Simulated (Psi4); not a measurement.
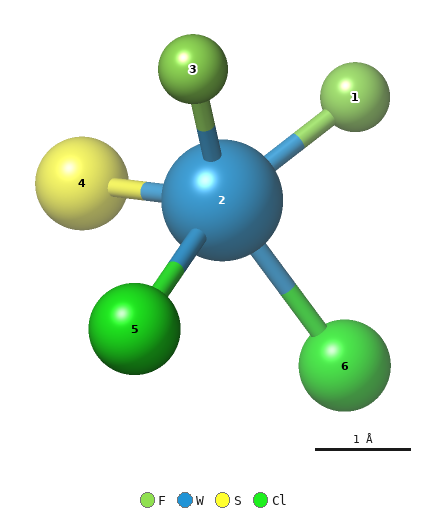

*The structure as given in the input (ball-and-stick view, seen at a tilt; atoms are numbered from 1 in the order of the input). Sticks mark near contacts.*

**Property calculation, with input and output: WSCl₂F₂**

The run: property calculation of WSCl₂F₂. Method and program: PBE0/def2-TZVPP, RKS, dispersion D4, core potentials def2 (Psi4 1.11).

The geometry was optimised with PBE0/def2-TZVP.

**Input file (cl2f2sw.dat)**
```
memory 3300 MB

molecule {
  0 1
  F     -0.177181    -0.938008     1.626119
  W     -0.008791    -0.028682     0.016539
  F      1.780404    -0.488620     0.195808
  S     -0.783232    -1.304889    -1.442812
  Cl     0.743398     1.776328    -1.144565
  Cl    -1.793690     1.198233     0.709013
  symmetry c1
}

set {
  reference rks
  scf_type df
  dft_radial_points 99
  dft_spherical_points 590
}

result, w = energy('pbe0-d4/def2-TZVPP', return_wfn=True)
oeprop(w, 'DIPOLE', 'MULLIKEN_CHARGES', 'LOWDIN_CHARGES', 'WIBERG_LOWDIN_INDICES', title='PBE0-D4')
print_variables()
```

Run as:
```bash
psi4 -i cl2f2sw.dat -o cl2f2sw.out -n 2
```

**Output**
```
Psi4 1.11 release

   => Loading Basis Set <=

    Name: DEF2-TZVPP
    Role: ORBITAL
    Keyword: BASIS

    !!!  WARNING: ECP capability is in beta. Please check occupations closely.  !!!

   => PBE0-D4(BJ,EEQ)ATM: Empirical Dispersion <=

        a1 =       0.400856
        a2 =       5.029288
       alp =      16.000000
        s6 =       1.000000
        s8 =       1.200655
        s9 =       1.000000
        ga =       3.000000
        gc =       2.000000
        wf =       6.000000

         ---------------------------------------------------------
                                   SCF
                              RKS Reference
                        2 Threads,   3147 MiB Core
         ---------------------------------------------------------

  ==> Geometry <==

    Molecular point group: c1
    Full point group: C1

    Geometry (in Angstrom), charge = 0, multiplicity = 1:

       Center              X                  Y                   Z               Mass
    ------------   -----------------  -----------------  -----------------  -----------------
         F           -0.075508227902    -1.030385807025     1.699312835388    18.998403162730
         W            0.092881772098    -0.121059807025     0.089732835388   183.950930920000
         F            1.882076772098    -0.580997807025     0.269001835388    18.998403162730
         S           -0.681559227902    -1.397266807025    -1.369618164612    31.972071174400
         CL           0.845070772098     1.683950192975    -1.071371164612    34.968852682000
         CL          -1.692017227902     1.105855192975     0.782206835388    34.968852682000

  Running in c1 symmetry.

  Rotational constants: A =      0.04372  B =      0.04362  C =      0.03575 [cm^-1]
  Rotational constants: A =   1310.74775  B =   1307.54602  C =   1071.88609 [MHz]
  Nuclear repulsion =  534.261298728187626

  Charge       = 0
  Multiplicity = 1
  Electrons    = 82
  Nalpha       = 41
  Nbeta        = 41

  ==> Algorithm <==

  SCF Algorithm Type is DF.
  DIIS enabled.
  MOM disabled.
  Fractional occupation disabled.
  Guess Type is SAD.
  Energy threshold   = 1.00e-06
  Density threshold  = 1.00e-06
  Integral threshold = 1.00e-12

  ==> Primary Basis <==

  Basis Set: DEF2-TZVPP
    Blend: DEF2-TZVPP
    Number of shells: 80
    Number of basis functions: 244
    Number of Cartesian functions: 287
    Spherical Harmonics?: true
    Max angular momentum: 4

  Core potential: DEF2-TZVPP
    Number of shells: 4
    Number of ECP primitives: 10
    Number of ECP core electrons: 60
    Max angular momentum: 3

  ==> DFT Potential <==

   => LibXC <=

    Version 7.1.2

   => Composite Functional: PBE0-D4BJEEQATM <=

    PBE0-d4bjeeqatm Hyb-GGA Exchange-Correlation Functional

    Deriv               =              1
    GGA                 =           TRUE
    Meta                =          FALSE

    Exchange Hybrid     =           TRUE
    MP2 Hybrid          =          FALSE

   => Exchange Functionals <=

    0.7500   Perdew, Burke & Ernzerhof

   => Exact (HF) Exchange <=

    0.2500               HF

   => Correlation Functionals <=

    1.0000   Perdew, Burke & Ernzerhof

   => LibXC Density Thresholds  <==

    XC_HYB_GGA_XC_PBEH:  1.00E-15

   => Molecular Quadrature <=

    Radial Scheme          =       TREUTLER
    Pruning Scheme         =           NONE
    Nuclear Scheme         =       TREUTLER

    Blocking Scheme        =         OCTREE
    BS radius alpha        =              1
    Pruning alpha          =              1
    Radial Points          =             99
    Spherical Points       =            590
    Total Points           =         333361
    Total Blocks           =           2540
    Max Points             =            256
    Max Functions          =            211
    Weights Tolerance      =       1.00E-15

   => Loading Basis Set <=

    Name: (DEF2-TZVPP AUX)
    Role: JKFIT
    Keyword: DF_BASIS_SCF

  ==> Integral Setup <==

  DFHelper Memory: AOs need 0.327 GiB; user supplied 0.884 GiB.
  SCF_SUBTYPE=INCORE selected. In-core MEM_DF algorithm will be used.
  Using in-core AOs.

  ==> MemDFJK: Density-Fitted J/K Matrices <==

    J tasked:                   Yes
    K tasked:                   Yes
    wK tasked:                   No
    Memory [MiB]:               904
    Algorithm:                 Core
    Schwarz Cutoff:           1E-12
    Mask sparsity (%):      10.1552
    Fitting Condition:        1E-10

   => Auxiliary Basis Set <=

  Basis Set: (DEF2-TZVPP AUX)
    Blend: DEF2-UNIVERSAL-JKFIT
    Number of shells: 209
    Number of basis functions: 765
    Number of Cartesian functions: 992
    Spherical Harmonics?: true
    Max angular momentum: 6

  Cached 100.0% of DFT collocation blocks in 1.421 [GiB].

  Minimum eigenvalue in the overlap matrix is 1.3191135781E-03.
  Reciprocal condition number of the overlap matrix is 2.6502943541E-04.
    Using symmetric orthogonalization.

  ==> Pre-Iterations <==

  SCF Guess: Superposition of Atomic Densities via on-the-fly atomic UHF (no occupation information).

   -------------------------
    Irrep   Nso     Nmo
   -------------------------
     A        244     244
   -------------------------
    Total     244     244
   -------------------------

  ==> Iterations <==

                           Total Energy        Delta E     RMS |[F,P]|

   @DF-RKS iter SAD: -1584.34553793283726   -1.58435e+03   0.00000e+00
   @DF-RKS iter   1: -1584.56826256616228   -2.22725e-01   4.88166e-03 DIIS/ADIIS
   @DF-RKS iter   2: -1578.46142979796764    6.10683e+00   1.59771e-02 DIIS/ADIIS
   @DF-RKS iter   3: -1585.03426886300736   -6.57284e+00   2.25807e-03 DIIS/ADIIS
   @DF-RKS iter   4: -1584.99209168566472    4.21772e-02   2.19582e-03 DIIS/ADIIS
   @DF-RKS iter   5: -1585.12878558231182   -1.36694e-01   2.25154e-04 DIIS/ADIIS
   @DF-RKS iter   6: -1585.12960244205124   -8.16860e-04   1.33141e-04 DIIS/ADIIS
   @DF-RKS iter   7: -1585.13005047953243   -4.48037e-04   5.06283e-05 DIIS
   @DF-RKS iter   8: -1585.13009995825587   -4.94787e-05   1.54357e-05 DIIS
   @DF-RKS iter   9: -1585.13010544050485   -5.48225e-06   3.19760e-06 DIIS
   @DF-RKS iter  10: -1585.13010574954683   -3.09042e-07   1.68491e-06 DIIS
   @DF-RKS iter  11: -1585.13010584444578   -9.48990e-08   4.71892e-07 DIIS
  Energy and wave function converged.

  ==> Post-Iterations <==

   Electrons on quadrature grid:
      Ntotal   =   81.9999966091 ; deviation = -3.391e-06

    Orbital Energies [Eh]
    ---------------------

    Doubly Occupied:

       1A   -101.727675     2A   -101.727460     3A    -89.073241
       4A    -24.793001     5A    -24.792992     6A     -9.554863
       7A     -9.554655     8A     -8.053934     9A     -7.285323
      10A     -7.285116    11A     -7.282358    12A     -7.282217
      13A     -7.282149    14A     -7.282006    15A     -5.986441
      16A     -5.986367    17A     -5.986316    18A     -3.156245
      19A     -1.794879    20A     -1.793034    21A     -1.784571
      22A     -1.220807    23A     -1.216336    24A     -0.867291
      25A     -0.857132    26A     -0.750723    27A     -0.539646
      28A     -0.530133    29A     -0.521011    30A     -0.502490
      31A     -0.494088    32A     -0.452544    33A     -0.440518
      34A     -0.413474    35A     -0.410772    36A     -0.394578
      37A     -0.388710    38A     -0.386324    39A     -0.348234
      40A     -0.337325    41A     -0.332726

    Virtual:

      42A     -0.154164    43A     -0.127053    44A     -0.126086
      45A     -0.084579    46A     -0.011594    47A      0.017201
      48A      0.098790    49A      0.115195    50A      0.115555
      51A      0.156744    52A      0.180290    53A      0.186372
      54A      0.190247    55A      0.241584    56A      0.245571
      57A      0.253490    58A      0.258031    59A      0.272943
      60A      0.294052    61A      0.296537    62A      0.306694
      63A      0.317355    64A      0.330596    65A      0.332773
      66A      0.355376    67A      0.363782    68A      0.366492
      69A      0.386545    70A      0.401560    71A      0.420002
      72A      0.428512    73A      0.438672    74A      0.469980
      75A      0.506029    76A      0.513660    77A      0.527388
      78A      0.583986    79A      0.600859    80A      0.619891
      81A      0.644652    82A      0.668856    83A      0.674076
      84A      0.691809    85A      0.703200    86A      0.735291
      87A      0.749365    88A      0.758571    89A      0.774882
      90A      0.777805    91A      0.828874    92A      0.861257
      93A      0.871475    94A      0.911525    95A      0.961317
      96A      0.974153    97A      1.002823    98A      1.026821
      99A      1.060279   100A      1.060795   101A      1.084324
     102A      1.093080   103A      1.255908   104A      1.260089
     105A      1.347828   106A      1.466990   107A      1.467626
     108A      1.473289   109A      1.481237   110A      1.487828
     111A      1.514314   112A      1.532749   113A      1.556767
     114A      1.596519   115A      1.601789   116A      1.655533
     117A      1.670049   118A      1.697246   119A      1.709291
     120A      1.730817   121A      1.745693   122A      1.758827
     123A      1.774317   124A      1.778003   125A      1.781712
     126A      1.808691   127A      1.811107   128A      1.831136
     129A      1.839472   130A      1.846551   131A      1.874787
     132A      1.890193   133A      1.901550   134A      1.940029
     135A      1.945596   136A      1.949687   137A      1.986381
     138A      2.006313   139A      2.052625   140A      2.058469
     141A      2.060134   142A      2.064953   143A      2.071216
     144A      2.075025   145A      2.086947   146A      2.098612
     147A      2.117592   148A      2.126747   149A      2.181134
     150A      2.189118   151A      2.192550   152A      2.215651
     153A      2.234512   154A      2.240613   155A      2.265019
     156A      2.275684   157A      2.295778   158A      2.367582
     159A      2.368348   160A      2.376391   161A      2.389870
     162A      2.478948   163A      2.479671   164A      2.536005
     165A      2.537982   166A      2.633877   167A      2.636723
     168A      2.735480   169A      2.765993   170A      2.771557
     171A      2.802598   172A      2.858774   173A      2.868673
     174A      2.911144   175A      2.946671   176A      2.962253
     177A      3.250151   178A      3.331242   179A      3.405050
     180A      3.441822   181A      3.471570   182A      3.503663
     183A      3.857578   184A      3.872797   185A      4.310772
     186A      4.561958   187A      6.683855   188A      6.702899
     189A      6.773313   190A      6.773967   191A      6.841836
     192A      6.852511   193A      6.857360   194A      6.859533
     195A      6.860865   196A      6.862390   197A      6.870255
     198A      6.885030   199A      6.909723   200A      6.927522
     201A      6.945615   202A      6.953571   203A      6.979287
     204A      6.995310   205A      7.013389   206A      8.051255
     207A      8.057011   208A      8.067008   209A      8.068447
     210A      8.156677   211A      8.166086   212A      8.170743
     213A      8.173490   214A      8.209958   215A      8.223663
     216A      8.280332   217A      8.321496   218A      8.322258
     219A      8.354102   220A      8.582850   221A      8.617463
     222A      8.633687   223A      8.725806   224A      8.829195
     225A      8.844633   226A      8.897777   227A      8.900375
     228A      9.174444   229A     10.763048   230A     10.769461
     231A     10.774982   232A     10.786470   233A     11.099874
     234A     11.182450   235A     18.987990   236A     25.028362
     237A     25.095314   238A     45.593836   239A     45.695284
     240A     46.158707   241A     56.979316   242A     57.126153
     243A     70.338031   244A    583.418850

    Final Occupation by Irrep:
              A
    DOCC [    41 ]
    NA   [    41 ]
    NB   [    41 ]

  @DF-RKS Final Energy: -1585.13010584444578

   => Energetics <=

    Nuclear Repulsion Energy =            534.2612987281876258
    One-Electron Energy =               -3278.0720596619830758
    Two-Electron Energy =                1242.0329178809445239
    DFT Exchange-Correlation Energy =     -83.3436792492556719
    Empirical Dispersion Energy =          -0.0085835423392567
    VV10 Nonlocal Energy =                  0.0000000000000000
    Total Energy =                      -1585.1301058444457794

Computation Completed

Properties will be evaluated at   0.000000,   0.000000,   0.000000 [a0]

Properties computed using the SCF density matrix

 Multipole Moments:

 ------------------------------------------------------------------------------------
     Multipole            Electronic (a.u.)      Nuclear  (a.u.)        Total (a.u.)
 ------------------------------------------------------------------------------------

 L = 1.  Multiply by 2.5417464519 to convert [e a0] to [Debye]
 Dipole X            :         14.3754900          -14.6332373           -0.2577472
 Dipole Y            :        -16.7788029           16.7677909           -0.0110120
 Dipole Z            :         14.4973063          -14.8505876           -0.3532812
 Magnitude           :                                                    0.4374500

 ------------------------------------------------------------------------------------

	total time  =         43 seconds =       0.72 minutes

Properties will be evaluated at   0.000000,   0.000000,   0.000000 [a0]

Properties computed using the PBE0-D4 density matrix

 Multipole Moments:

 ------------------------------------------------------------------------------------
     Multipole            Electronic (a.u.)      Nuclear  (a.u.)        Total (a.u.)
 ------------------------------------------------------------------------------------

 L = 1.  Multiply by 2.5417464519 to convert [e a0] to [Debye]
 Dipole X            :         14.3754900          -14.6332373           -0.2577472
 Dipole Y            :        -16.7788029           16.7677909           -0.0110120
 Dipole Z            :         14.4973063          -14.8505876           -0.3532812
 Magnitude           :                                                    0.4374500

 ------------------------------------------------------------------------------------
  Mulliken Charges: (a.u.)
   Center  Symbol    Alpha    Beta     Spin     Total
       1     F     4.62717  4.62717  0.00000 -0.25434
       2     W     6.54708  6.54708  0.00000  0.90584
       3     F     4.62706  4.62706  0.00000 -0.25411
       4     S     8.02654  8.02654  0.00000 -0.05307
       5    CL     8.58616  8.58616  0.00000 -0.17233
       6    CL     8.58600  8.58600  0.00000 -0.17199

   Total alpha = 41.00000, Total beta = 41.00000, Total charge = -0.00000

  Lowdin Charges: (a.u.)
   Center  Symbol    Alpha    Beta     Spin     Total
       1     F     4.51844  4.51844  0.00000 -0.03689
       2     W     7.41969  7.41969  0.00000 -0.83938
       3     F     4.51831  4.51831  0.00000 -0.03663
       4     S     7.79360  7.79360  0.00000  0.41280
       5    CL     8.37509  8.37509  0.00000  0.24983
       6    CL     8.37487  8.37487  0.00000  0.25027

  Total alpha = 41.00000, Total beta = 41.00000, Total charge = -0.00000

  Wiberg Bond Indices using Orthogonal Lowdin Orbitals:

  Irrep: 1 Size: 6 x 6

                 1                   2                   3                   4                   5

    1     0.00000000000000     1.60235897532021     0.05587311124770     0.09593287349775     0.05182169659176
    2     1.60235897532021     0.00000000000000     1.60288457237042     3.03114491376369     1.85175793355818
    3     0.05587311124770     1.60288457237042     0.00000000000000     0.09594183463473     0.06692668772081
    4     0.09593287349775     3.03114491376369     0.09594183463473     0.00000000000000     0.13851557470667
    5     0.05182169659176     1.85175793355818     0.06692668772081     0.13851557470667     0.00000000000000
    6     0.06668642384524     1.85268918886784     0.05180699825241     0.13850301704962     0.08994074925235

                 6

    1     0.06668642384524
    2     1.85268918886784
    3     0.05180699825241
    4     0.13850301704962
    5     0.08994074925235
    6     0.00000000000000

  Atomic Valences:

 #  #
 Irrep: 1
      1:    1.872673080502664
      2:    9.940835583880352
      3:    1.873433204226071
      4:    3.500038213652464
      5:    2.198962641829764
      6:    2.199626377267456

  Variable Map:
  ----------------------------------------------------------------------------
  "CURRENT ENERGY"                                  =>   -1585.130105844446
  "CURRENT REFERENCE ENERGY"                        =>   -1585.130105844446
  "DD SOLVATION ENERGY"                             =>       0.000000000000
  "DFT FUNCTIONAL TOTAL ENERGY"                     =>   -1585.121522302107
  "DFT TOTAL ENERGY"                                =>   -1585.130105844446
  "DFT VV10 ENERGY"                                 =>       0.000000000000
  "DFT XC ENERGY"                                   =>     -83.343679249256
  "DISPERSION CORRECTION ENERGY"                    =>      -0.008583542339
  "GRID ELECTRONS ALPHA"                            =>      40.999998304568
  "GRID ELECTRONS BETA"                             =>      40.999998304568
  "GRID ELECTRONS TOTAL"                            =>      81.999996609136
  "NUCLEAR REPULSION ENERGY"                        =>     534.261298728188
  "ONE-ELECTRON ENERGY"                             =>   -3278.072059661983
  "PBE0-D4(BJ,EEQ)ATM DISPERSION CORRECTION ENERGY" =>      -0.008583542339
  "PCM POLARIZATION ENERGY"                         =>       0.000000000000
  "PE ENERGY"                                       =>       0.000000000000
  "SCF ITERATION ENERGY"                            =>   -1585.130105844446
  "SCF ITERATIONS"                                  =>      11.000000000000
  "SCF TOTAL ENERGY"                                =>   -1585.130105844446
  "TWO-ELECTRON ENERGY"                             =>    1242.032917880945
  "XC GRID RADIAL POINTS"                           =>      99.000000000000
  "XC GRID SPHERICAL POINTS"                        =>     590.000000000000
  "XC GRID TOTAL POINTS"                            =>  333361.000000000000

  Array Variable Map:
  ----------------------------------------------------------------------------
  "CURRENT DIPOLE"                                  =>      -0.257747235567 ... -0.353281222861 1 by 3
  "PBE0-D4 DIPOLE"                                  =>      -0.257747235567 ... -0.353281222861 1 by 3
  "SCF DIPOLE"                                      =>      -0.257747235567 ... -0.353281222861 1 by 3
  "SCF TOTAL ENERGIES"                              =>   -1584.345537932837 ... -1585.130105844446 1 by 12

    Psi4 run time: 0:00:43.33
```

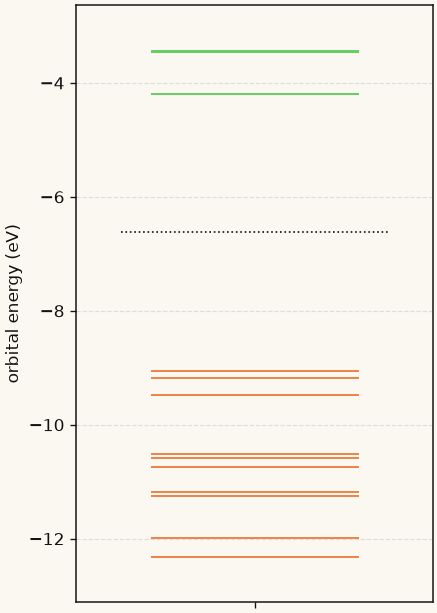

*Orbital energies near the frontier; the dotted line parts filled from empty levels, and levels within 0.02 eV of each other stand side by side.*

Highest filled −9.05 eV, lowest empty −4.20 eV, 4.85 eV apart.

**Results in brief**

```csv
quantity,value
outcome,converged
total energy,−1585.130106 hartree
dispersion energy,−0.008584 hartree
basis functions,244
HOMO,−9.05 eV
LUMO,−4.20 eV
dipole moment,1.11 D
hardware,"2 threads of Intel Xeon @ 2.50GHz (Skylake/Cascade Lake), 189 GiB of memory available, shared host"
wall time,47 s (CPU time 1.9 min)
peak memory,2.1 GiB
```
